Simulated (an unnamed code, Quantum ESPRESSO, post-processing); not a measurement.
# Screening and band shifts of honeycomb InAs, 3 layers, AB stacking, part 6 of 6

Aim: how honeycomb InAs, 3 layers, AB stacking screens a field along its normal, and what the field does to its bands.

Quantum ESPRESSO 7.5; plane-wave DFT, LDA, GBRV ultrasoft pseudopotentials; geometry and cross-check by the unnamed code with PAW datasets.

So far. Step 13 (Band structure: field -0.2 V/Å): Upper empty bands that drop with the field can be states of the vacuum, held by the sawtooth; they depend on the cell's width. Step 14 (Density by pp.x): The density integrates to 54.000 electrons, as the 54 of the input ask.

**19. Cross-check with the unnamed code: field 0.1 V/Å**

A second code with its own PAW datasets, on the same atoms.

Level of this step: plane-wave DFT, PBE, unnamed-code PAW (unnamed code).

input.yaml

```yaml
crystal:
  lattice:
    - [4.3408960371, 0.0, 0.0]
    - [-2.1704480185, 3.7593262433, 0.0]
    - [0.0, 0.0, 25.58]
  atoms:
    - { symbol: As, position: [0.6666666667, 0.3333333333, 0.3490858187] }
    - { symbol: In, position: [0.3333333333, 0.6666666667, 0.3787095128] }
    - { symbol: As, position: [0.0, 0.0, 0.4817064156] }
    - { symbol: In, position: [0.6666666667, 0.3333333333, 0.5143021674] }
    - { symbol: As, position: [0.6666666667, 0.3333333333, 0.6249192243] }
    - { symbol: In, position: [0.3333333333, 0.6666666667, 0.6512768612] }
kpoints:
  mp_grid: { grid: [6, 6, 1] }
hamiltonian:
  xc: pbe
scf:
  occupations: { method: fermi_dirac, width: 0.054 }
  convergence: { dr2_threshold: 1.0e-09 }
efield:
  axis: 3
  dipole_correction: true
  ramp_position: 0.97
  ramp_width: 0.04
  amplitude: 0.1
output:
  write_potential: true
  write_density: true
  volumetric_format: npy
```

Started as:

```bash
$ dft run input.yaml --threads 4 --pin off --max-ram 8192MiB --backend cpu --events-out ev --progress --plain --runs-dir out
```

Numbers of over 12 decimals in the logs are rounded to 6 here.

What it wrote:

```text
[...]
Crystal: 6 atoms, lattice volume = 417.436 Å³
Basis set: ecut = 420 eV, 8203 PW (Γ)
Bands: 51, of which v1, the nominal top of the filled ones, is band 42 counted from 1 (41 counted from 0)
Symmetry: 6 space group operations
[...]
k-points: 7 of 36 (time reversal used)
[...]
SCF iter   1: F=—  HF=-31362.736754 eV  |F-HF|=—  |Δ(HF+E_count)|=         —  Δρ=2.11e-2  dr2=7.71e0  ethr=3.10e-3  p=0.093 e·Å  D=4.02e-2 V/Å  ΔV_dip=-1.03 eV  dr2_dipole=2.47e0  V_vac-E_F(+/−)=6.43/5.13 eV  ⟨swp⟩=8.3  Hψ=1527  notcnv=0
[...]
SCF iter  18: F=-31361.350475 eV  HF=-31361.350475 eV  |F-HF|=6.62e-10  |Δ(HF+E_count)|=   9.96e-9  Δρ=2.19e-7  dr2=1.93e-10  ethr=1.19e-12  p=0.298 e·Å  D=1.29e-1 V/Å  ΔV_dip=-3.31 eV  dr2_dipole=1.94e-12  V_vac-E_F(+/−)=3.77/4.75 eV  ⟨swp⟩=13.9  Hψ=1510  notcnv=0
SCF 1 converged in 18 iterations: F = -31361.350475 eV  dr2 = 1.93e-10
[...]
WARN: The output density's exchange-correlation potential varies sharply where the density is thin. Do not read a vacuum level from v_tot or v_xc, or from such a field of the output density. On a cell that repeats whose density bears no net charge and no dipole along the vacuum's axis use v_es (v_loc + v_h of the components); under efield.dipole_correction with no amplitude use v_es + v_field, which holds any externa [...]
SCF converged after 18 iterations
Free energy (F): -31361.350475 eV
[...]
Internal energy: -31361.338228 eV  (E = F + TS)
E sigma→0 (E₀):  -31361.344351 eV
Entropy (-TS):   -0.012246 eV (-2.041 meV/atom)
Fermi energy:    0.579498 eV
Dipole field:    D = 0.129265 V/Å  (p = 0.298201 e·Å, saw-weighted, corrected)
Work function:   not extracted (applied field tilts the vacuum); planar V_es + V_field profile in the machine report
[...]
--- Band table (eV; the first three rows and the last of 7) ---
  k-point 0: bands = [... 38 lower, 0.1738, 0.1738, 0.4790, 0.5202, 0.5202, 1.4180, 1.5665, 2.2538, ... 5 higher]
  k-point 1: bands = [... 38 lower, -0.9753, -0.2775, 0.1922, 0.2485, 1.2318, 2.0999, 2.5891, 2.8014, ... 5 higher]
  k-point 2: bands = [... 38 lower, -0.9871, -0.9094, -0.2597, 0.1723, 0.9836, 1.8267, 2.1381, 3.0047, ... 5 higher]
  k-point 6: bands = [... 38 lower, -2.1662, -1.7445, -0.0408, 0.3506, 0.8131, 2.1748, 3.1570, 4.0678, ... 5 higher]
```

Wall time 7.6 s (4 threads of Arm Neoverse V2, shared host); peak memory 0.78 GiB; 28 s of CPU time.

This step gave:

```
free energy             : -31361.3505 eV
energy at zero smearing : -31361.3444 eV
smearing term TS        : 0.01225 eV
Fermi energy            : 0.5795 eV
dipole along the normal : 0.2982 e·Å
```

At 0.1 V/Å the unnamed code's dipole is 0.2982 e Å against 0.2824 from pw.x, under another functional.

**20. The same in the unnamed code: field -0.1 V/Å**

input.yaml is the input of step 19 with these lines changed:

```diff
@@ -24,3 +24,3 @@
   ramp_width: 0.04
-  amplitude: 0.1
+  amplitude: -0.1
 output:
```

What it wrote:

```text
[...]
Crystal: 6 atoms, lattice volume = 417.436 Å³
Basis set: ecut = 420 eV, 8203 PW (Γ)
Bands: 51, of which v1, the nominal top of the filled ones, is band 42 counted from 1 (41 counted from 0)
Symmetry: 6 space group operations
[...]
k-points: 7 of 36 (time reversal used)
[...]
k-point 0: bands = [... 38 lower, 0.1133, 0.1133, 0.4230, 0.4769, 0.4769, 1.3916, 1.5111, 2.0787, ... 5 higher]
  k-point 1: bands = [... 38 lower, -1.0223, -0.3348, 0.1444, 0.2025, 1.1639, 2.0082, 2.5332, 2.7258, ... 5 higher]
  k-point 2: bands = [... 38 lower, -1.0414, -0.9652, -0.3066, 0.1262, 0.9116, 1.7711, 2.0700, 2.9552, ... 5 higher]
  k-point 6: bands = [... 38 lower, -2.2100, -1.8048, -0.0988, 0.3171, 0.7324, 2.1328, 3.0883, 3.9666, ... 5 higher]
[key lines of the parts left out:]
SCF converged after 20 iterations
Free energy (F): -31361.309929 eV
Fermi energy:    0.531305 eV
Dipole field:    D = 0.046399 V/Å  (p = 0.107038 e·Å, saw-weighted, corrected)
```

Wall time 7.4 s (4 threads); peak memory 0.79 GiB.

Read from the output:

| Property | Result |
| --- | --- |
| free energy | -31361.3099 eV |
| energy at zero smearing | -31361.3032 eV |
| smearing term TS | 0.01342 eV |
| Fermi energy | 0.5313 eV |
| dipole along the normal | 0.1070 e·Å |

**21. Dipole against field, the unnamed code**

The dipole along the normal, dipole moment by applied field:

| applied field (V/Å) | dipole along the normal, dipole moment (e·Å) |
| --- | --- |
| -0.1000 | 0.107 |
| 0.0000 | 0.203 |
| 0.1000 | 0.298 |

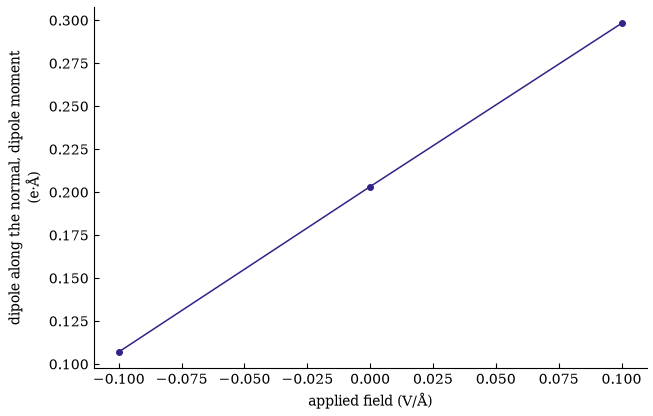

Dipole along the normal, dipole moment against applied field.

**22. Ground state, with diagonalization = rmm-davidson**

A sensitivity test on the input.

Level of this step: plane-wave DFT, LDA, GBRV ultrasoft pseudopotentials (Quantum ESPRESSO 7.5).

f1.w0.in

```
&control
  prefix = 'f1.w0'
  outdir = './out'
  pseudo_dir = './pseudo'
  calculation = 'scf'
  tprnfor = .true.
  tefield = .true.
  dipfield = .true.
/
&system
  ibrav = 0
  nat = 6
  ntyp = 2
  ecutwfc = 40
  ecutrho = 200
  occupations = 'smearing'
  smearing = 'fd'
  degauss = 0.004
  edir = 3
  emaxpos = 0.97
  eopreg = 0.04
  eamp = 0.00194469
/
&electrons
  conv_thr = 1e-09
  mixing_beta = 0.4
  electron_maxstep = 120
  mixing_mode = 'plain'
  diagonalization = 'rmm-davidson'
/
ATOMIC_SPECIES
  As  74.9216  as_lda_v1.uspp.F.UPF
  In  114.8180  in_lda_v1.4.uspp.F.UPF
CELL_PARAMETERS angstrom
  4.34089603705424 0.00000000000000 -0.00000000000000
  -2.17044801852712 3.75932624327617 -0.00000000000000
  -0.00000000000000 -0.00000000000000 25.58000000000000
ATOMIC_POSITIONS crystal
  As  0.666666666667 0.333333333333 0.349085818733
  In  0.333333333333 0.666666666667 0.378709512773
  As  -0.000000000000 -0.000000000000 0.481706415584
  In  0.666666666667 0.333333333333 0.514302167437
  As  0.666666666667 0.333333333333 0.624919224277
  In  0.333333333333 0.666666666667 0.651276861196
K_POINTS automatic
  6 6 1 0 0 0
```

Started as:

```bash
$ OMP_NUM_THREADS=1 mpirun -n 4 pw.x -nk 2 -in f1.w0.in > f1.w0.out
```

What it wrote:

```text
[banner, memory and clock lines left out]
Program PWSCF v.7.5 starts

          URL

     Presently no symmetry can be used with electric field

     bravais-lattice index     =            0
     lattice parameter (alat)  =       8.2031  a.u.
     unit-cell volume          =    2816.9980 (a.u.)^3
     number of atoms/cell      =            6
     number of atomic types    =            2
     number of electrons       =        54.00
     number of Kohn-Sham states=           32
     kinetic-energy cutoff     =      40.0000  Ry
     charge density cutoff     =     200.0000  Ry
     scf convergence threshold =      1.0E-09
     mixing beta               =       0.4000
     number of iterations used =            8  plain     mixing
     Exchange-correlation=  SLA  PZ   NOGX NOGC
                           (   1   1   0   0   0   0   0)

     celldm(1)=   8.203105  celldm(2)=   0.000000  celldm(3)=   0.000000
     celldm(4)=   0.000000  celldm(5)=   0.000000  celldm(6)=   0.000000

     crystal axes: (cart. coord. in units of alat)
               a(1) = (   1.000000   0.000000  -0.000000 )
               a(2) = (  -0.500000   0.866025  -0.000000 )
               a(3) = (  -0.000000  -0.000000   5.892793 )

     reciprocal axes: (cart. coord. in units 2 pi/alat)
               b(1) = (  1.000000  0.577350  0.000000 )
               b(2) = (  0.000000  1.154701  0.000000 )
               b(3) = (  0.000000  0.000000  0.169699 )

     PseudoPot. # 1 for As read from file:
     ./pseudo/as_lda_v1.uspp.F.UPF
     Pseudo is Ultrasoft + core correction, Zval =  5.0
     Generated by new atomic code, or converted to UPF format
     Using radial grid of  875 points,  6 beta functions with:
                l(1) =   0
                l(2) =   0
                l(3) =   1
                l(4) =   1
                l(5) =   2
                l(6) =   2
     Q(r) pseudized with  8 coefficients,  rinner =    1.300   1.300   1.300
                                                       1.300   1.300

     PseudoPot. # 2 for In read from file:
     ./pseudo/in_lda_v1.4.uspp.F.UPF
     Pseudo is Ultrasoft + core correction, Zval = 13.0
     Generated by new atomic code, or converted to UPF format
     Using radial grid of  889 points,  6 beta functions with:
                l(1) =   0
                l(2) =   0
                l(3) =   1
                l(4) =   1
                l(5) =   2
                l(6) =   2
     Q(r) pseudized with  6 coefficients,  rinner =    1.400   1.400   1.400
                                                       1.400   1.400

     atomic species   valence    mass     pseudopotential
     As                5.00    74.92160     As( 1.00)
     In               13.00   114.81800     In( 1.00)

     No symmetry found

   Cartesian axes

[...]
total energy              =   -3504.44239670 Ry
     estimated scf accuracy    <    7986.75311841 Ry

     iteration #116     ecut=    40.00 Ry     beta= 0.40
     RMM-DIIS diagonalization
     ethr =  1.00E-02,  avg # of iterations =  4.9

     negative rho (up, down):  5.096E-01 0.000E+00

     Adding external electric field

     Computed dipole along edir(3) :
        Dipole             -169.9463 Ry au,       -431.9605 Debye
        Dipole field         -0.7581 Ry au,

        E field amplitude [Ha a.u.]:  1.9447E-03
        Potential amp.       70.5421 Ry
        Total length         46.4056 bohr

     total energy              =   -2426.55109690 Ry
     estimated scf accuracy    <    5717.50584030 Ry

     iteration #117     ecut=    40.00 Ry     beta= 0.40
     RMM-DIIS diagonalization
     ethr =  1.00E-02,  avg # of iterations =  4.5

     negative rho (up, down):  5.055E-01 0.000E+00

     Adding external electric field

     Computed dipole along edir(3) :
        Dipole             -124.7261 Ry au,       -317.0222 Debye
        Dipole field         -0.5564 Ry au,

        E field amplitude [Ha a.u.]:  1.9447E-03
        Potential amp.       51.8199 Ry
        Total length         46.4056 bohr

     total energy              =   -1687.50267727 Ry
     estimated scf accuracy    <    4613.47520104 Ry

     iteration #118     ecut=    40.00 Ry     beta= 0.40
     RMM-DIIS diagonalization
     ethr =  1.00E-02,  avg # of iterations =  4.8

     negative rho (up, down):  4.179E-01 0.000E+00

     Adding external electric field

     Computed dipole along edir(3) :
        Dipole             -123.3659 Ry au,       -313.5649 Debye
        Dipole field         -0.5503 Ry au,

        E field amplitude [Ha a.u.]:  1.9447E-03
        Potential amp.       51.2568 Ry
        Total length         46.4056 bohr

     total energy              =   -1677.31461409 Ry
     estimated scf accuracy    <    3667.21191207 Ry

     iteration #119     ecut=    40.00 Ry     beta= 0.40
     RMM-DIIS diagonalization
     ethr =  1.00E-02,  avg # of iterations =  4.2

     negative rho (up, down):  4.168E-01 0.000E+00

     Adding external electric field

     Computed dipole along edir(3) :
        Dipole              -66.7147 Ry au,       -169.5719 Debye
        Dipole field         -0.2976 Ry au,

        E field amplitude [Ha a.u.]:  1.9447E-03
        Potential amp.       27.8019 Ry
        Total length         46.4056 bohr

     total energy              =    -890.47626280 Ry
     estimated scf accuracy    <    3551.34792303 Ry

     iteration #120     ecut=    40.00 Ry     beta= 0.40
     Davidson diagonalization with overlap
     c_bands:  4 eigenvalues not converged
     ethr =  1.00E-02,  avg # of iterations = 47.9

     negative rho (up, down):  1.779E-01 0.000E+00

     Adding external electric field

     Computed dipole along edir(3) :
        Dipole              -54.4282 Ry au,       -138.3427 Debye
        Dipole field         -0.2428 Ry au,

        E field amplitude [Ha a.u.]:  1.9447E-03
        Potential amp.       22.7150 Ry
        Total length         46.4056 bohr

     total energy              =   -1047.80509678 Ry
     estimated scf accuracy    <    1532.38217139 Ry

     End of self-consistent calculation

     convergence NOT achieved after 120 iterations: stopping

     XML data file, charge density

```

The run ended without convergence. The estimated SCF accuracy went from 66.3 Ry in the first cycle kept to 52.5 Ry at best and 1.53e+03 Ry in the last.

More iterations help only where the error still falls; otherwise the mixing, the start or the set-up has to change.

**23. Self-consistent run, with smear = 40**

Another try, with an input changed as a hurried user might.

f1.bad.in

```
&control
  prefix = 'f1.bad'
  outdir = './out'
  pseudo_dir = './pseudo'
  calculation = 'scf'
  tprnfor = .true.
  tefield = .true.
  dipfield = .true.
/
&system
  ibrav = 0
  nat = 6
  ntyp = 2
  ecutwfc = 40
  ecutrho = 200
  occupations = 'smearing'
  smearing = 'fd'
  degauss = 0.004
  edir = 3
  emaxpos = 0.97
  eopreg = 0.04
  eamp = 0.00194469
  smear = 40
/
&electrons
  conv_thr = 1e-09
  mixing_beta = 0.4
  electron_maxstep = 75
  mixing_mode = 'plain'
/
ATOMIC_SPECIES
  As  74.9216  as_lda_v1.uspp.F.UPF
  In  114.8180  in_lda_v1.4.uspp.F.UPF
CELL_PARAMETERS angstrom
  4.34089603705424 0.00000000000000 -0.00000000000000
  -2.17044801852712 3.75932624327617 -0.00000000000000
  -0.00000000000000 -0.00000000000000 25.58000000000000
ATOMIC_POSITIONS crystal
  As  0.666666666667 0.333333333333 0.349085818733
  In  0.333333333333 0.666666666667 0.378709512773
  As  -0.000000000000 -0.000000000000 0.481706415584
  In  0.666666666667 0.333333333333 0.514302167437
  As  0.666666666667 0.333333333333 0.624919224277
  In  0.333333333333 0.666666666667 0.651276861196
K_POINTS automatic
  6 6 1 0 0 0
```

Started as:

```bash
$ OMP_NUM_THREADS=1 mpirun -n 4 pw.x -nk 2 -in f1.bad.in > f1.bad.out
```

What it wrote:

```text
[banner, memory and clock lines left out]
Program PWSCF v.7.5 starts

          URL

 %%%%%%%%%%%%%%%%%%%%%%%%%%%%%%%%%%%%%%%%%%%%%%%%%%%%%%%%%%%%%%%%%%%%%%%%%%%%%%
     Error in routine  read_namelists (1):
      bad line in namelist &system: "  smear = 40" (error could be in the previous line)
 %%%%%%%%%%%%%%%%%%%%%%%%%%%%%%%%%%%%%%%%%%%%%%%%%%%%%%%%%%%%%%%%%%%%%%%%%%%%%%

     stopping ...
[the rest left out]
```

The program refused the input before any cycle.

The program's message: “Error in routine  read_namelists (1): bad line in namelist &system: "  smear = 40" (error could be in the previous line)”

A key was misspelt on purpose.

The message: “read_namelists (1): bad line in namelist &system: " smear = 40" (error could be in the previous line)”. The namelist reader stops at a key that the namelist doesn't hold; the line has to be put right or, where the proper key already stands in the input, deleted.

**24. The arithmetic**

α = Δp/E = (0.28242 − (0.18783)) e Å / 0.1 V/Å = 0.9458 e Å²/V; times e/(4πε₀) = 14.40 V Å this is 13.620 Å³. With A = 16.319 Å², 4πα/A = 10.488 Å.

**25. Summary of results**

```yaml
polarisability_along_the_normal_a_cell: 13.6 Å³
sheet_polarisability_4pi_alpha_a: 10.5 Å
dipole_without_a_field: 0.188 e·Å
gap_along_the_path_at_0_v_a: 0.00 eV
gap_along_the_path_at_0p2_v_a: 0.00 eV
gap_along_the_path_at_minus_0p2_v_a: 0.00 eV
```

In words: The sheet answers a field with a polarisability of 13.6 Å³ a cell, or 4πα/A = 10.5 Å (LDA, GBRV ultrasoft). In pw.x the dipole follows the field linearly over the range tried. A perfect conductor 10.5 Å thick would screen alike; the outer atoms lie 7.73 Å apart. At 0.1 V/Å the sheet takes 1.049 eV off the potential drop. Quantum ESPRESSO and the unnamed code give 13.62 and 13.76 Å³ for the polarisability (pw.x from 0 and 0.1 V/Å, the unnamed code from ±0.1 V/Å, under PBE), which agree. The ions stay at their zero-field places, so this is the electrons' response alone. Without a field the sheet has no gap. Spin-orbit coupling is left out; depending on the atoms that carry the levels of interest, it can split and shift them by tens to hundreds of meV.

[Logs are printed without paths, hosts, clocks, repeated set-up lines and the standing remarks that a program may print on its own settings, such as how far it seeks lower states.]

[Hosts, paths, dates, database ids (printed as entryN), source tags and the programs' standing remarks are cut or masked in the printed files.]

[Maps of the electrostatic potential energy from the unnamed code leave out the sawtooth potential of an applied field or a dipole correction, so their vacuum need not be flat; planar profiles and work functions include it.]
